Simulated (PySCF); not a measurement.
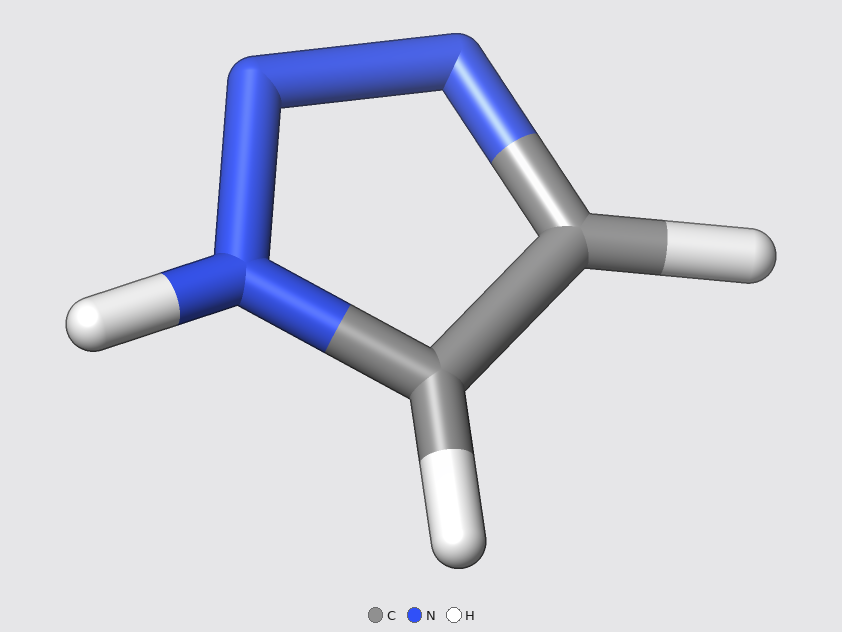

Rendered structure (stick style). Every bond is drawn as one stick, whatever its order.

Description:

It has 8 atoms: 2 carbon, 3 hydrogen and 3 nitrogen (C2H3N3). Its SMILES string is `c1c[nH]nn1`. Independent rings (smallest set): 1 of 5 members, 1 of them aromatic. The point group is Cs. All atoms lie on one plane. Coordination: 2 C trigonal planar; 1 N trigonal planar; 2 N bent.

The parts below concern this one geometry. Atoms keep their numbers from picture to picture. The computed structure is the end point of a PBE0-D3(BJ)/def2-SVP optimisation. No frequency run is at hand to confirm it as a minimum.

**Excitation**

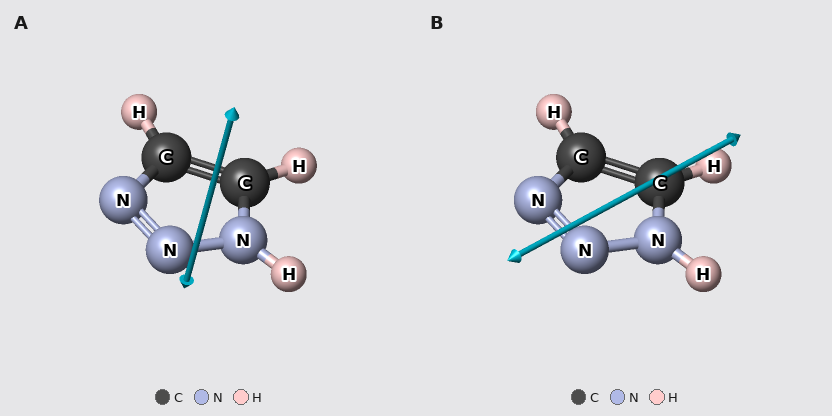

The double arrows show the directions of two transition dipoles from the ground state (lengths mean nothing). No frequency run is at hand to confirm it as a minimum. Properties computed with TDDFT PBE0/def2-SVPD, vertical, IEF-PCM benzene (non-equilibrium linear response), core orbitals frozen in the response (PySCF 2.14.0).

**One belongs to singlet state 2 and one to singlet state 4. Which is which?**

A: state 4, 7.45 eV (166 nm), oscillator strength 0.016, mainly HOMO → LUMO+1 (weight 0.98); polarised normal to the molecular plane.
B: state 2, 6.76 eV (183 nm), oscillator strength 0.15, mainly HOMO → LUMO (weight 0.88).

**NMR shielding**

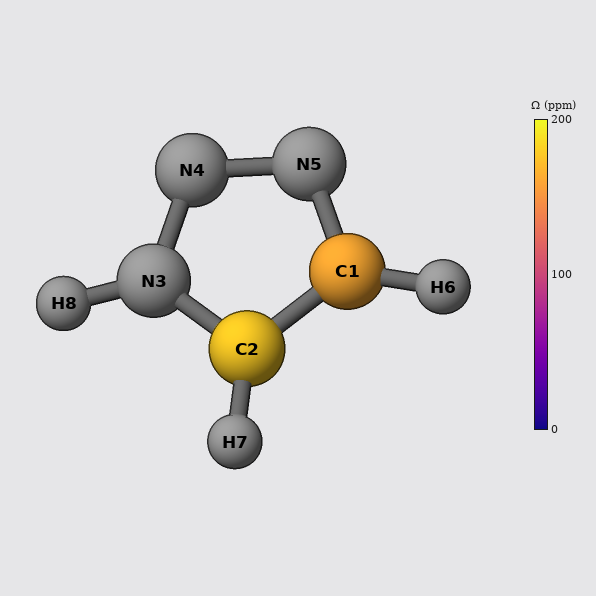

The C atoms are coloured by the span of their shielding tensor. No frequency run is at hand to confirm it as a minimum. Level of theory: GIAO PBE0/pcSseg-1 NMR shielding, non-relativistic, IEF-PCM benzene (PySCF 2.14.0). Principal shieldings σ11 ≤ σ22 ≤ σ33, span Ω = σ33 − σ11, skew κ = 3(σiso − σ22)/Ω.

**Which C atom has the most anisotropic shielding?**

C2, with a span of 179 ppm.

Give the shielding tensors of the C atoms.

| atom | σ11 | σ22 | σ33 | σiso | Ω | κ |
| --- | --- | --- | --- | --- | --- | --- |
| C1 | −33.0 | 47.8 | 129.0 | 47.9 | 162.1 | 0.00 |
| C2 | −24.5 | 44.1 | 154.5 | 58.0 | 178.9 | 0.23 |

Shieldings and span in ppm.

**Polarisability**

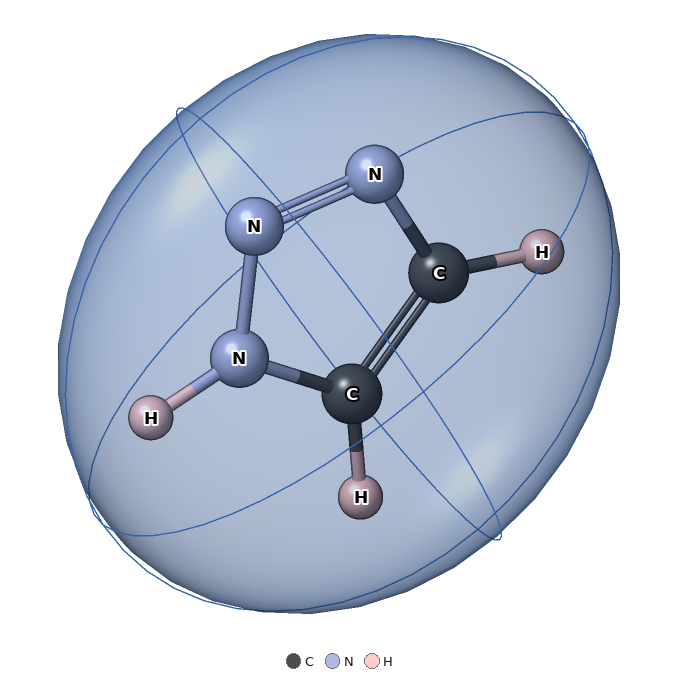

The ellipsoid shows the static dipole polarisability: its half-axes are proportional to the principal values. No frequency run is at hand to confirm it as a minimum. Level of theory: PBE0/def2-SVPD in benzene (IEF-PCM) (PySCF 2.14.0).

**Give the principal values, the mean and the anisotropy.**

Principal values 31.4, 55.5, 56.0 bohr³; mean 47.6 bohr³ (7.06 Å³); anisotropy 24.4 bohr³, so the longest axis is 1.79 times the shortest.

**Ring current**

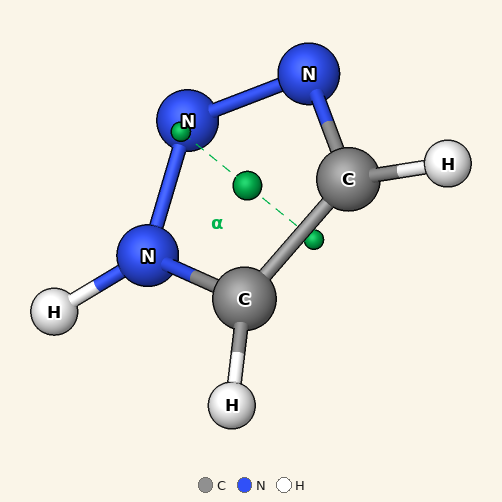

The small points mark where nucleus-independent chemical shifts (NICS) were computed: at the centre of each lettered ring and 1 Å above and below it. No frequency run is at hand to confirm it as a minimum. Level of theory: GIAO PBE0/pcSseg-1 NMR shielding, non-relativistic, IEF-PCM dichloromethane (PySCF 2.14.0).

Give NICS(0), NICS(1) and the out-of-plane component NICS(1)zz for each ring (means of the two sides).

```tsv
ring	members	NICS(0)	NICS(1)	NICS(1)zz
α	C2N3	−14.3	−13.9	−36.5
```

Values in ppm.

**What do the values say about the ring currents?**

Ring α: diatropic, as in an aromatic ring. NICS is one index among several.

Wall-clock times with 8 atoms in the input: PBE0/pcSseg-1 NMR shielding (2 runs), 4.2 to 5.4 s each; TDDFT PBE0/def2-SVPD, 6.4 s; PBE0-D3(BJ)/def2-SVP geometry optimisation, 22 s. They ran on one thread of Arm Neoverse V1. The times give a sense of scale, and aren't a controlled comparison. The hosts were shared with other jobs, which can slow a run.
